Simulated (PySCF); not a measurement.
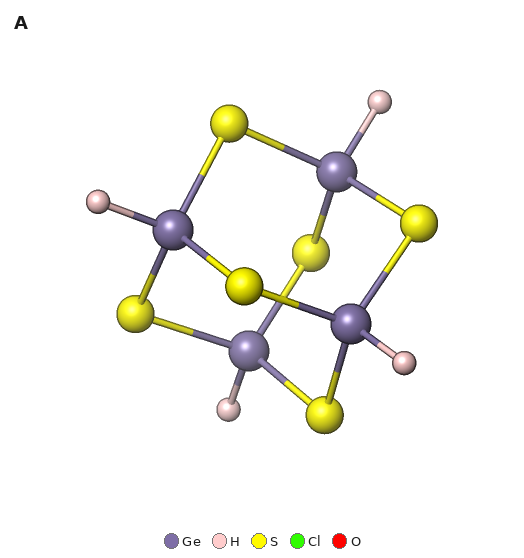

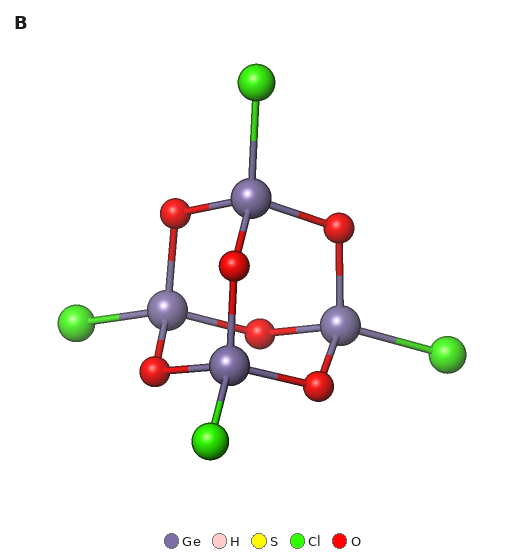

Two related species, optimised with PBE0-D3(BJ)/def2-SVP; properties computed with PySCF 2.14.0. Both: charge 0, singlet.

### What are A and B?

A is (HGe)4S6 adamantane, B is (ClGe)4O6 adamantane.

Compare them. With B3LYP/def2-SVPD: HOMO–LUMO gap (eV), HOMO energy (Kohn–Sham orbital) (eV), lowest vertical singlet excitation (eV), mean static polarisability (bohr³).

| quantity | A | B |
| --- | --- | --- |
| HOMO–LUMO gap (eV) | 5.36 | 6.80 |
| HOMO energy (Kohn–Sham orbital) (eV) | −7.31 | −9.68 |
| lowest vertical singlet excitation (eV) | 4.31 | 5.83 |
| mean static polarisability (bohr³) | 226.9 | 165.8 |

Each is one conformer, and no frequency run is at hand to confirm it as a minimum.

Time and hardware: 4 timed runs behind this (inputs of 14 atoms) needed 2.4 to 9.1 min of wall time each, on 2 threads of Intel Xeon 6975P-C or Intel Xeon Platinum 8488C. The hosts were shared, so the times are rough.
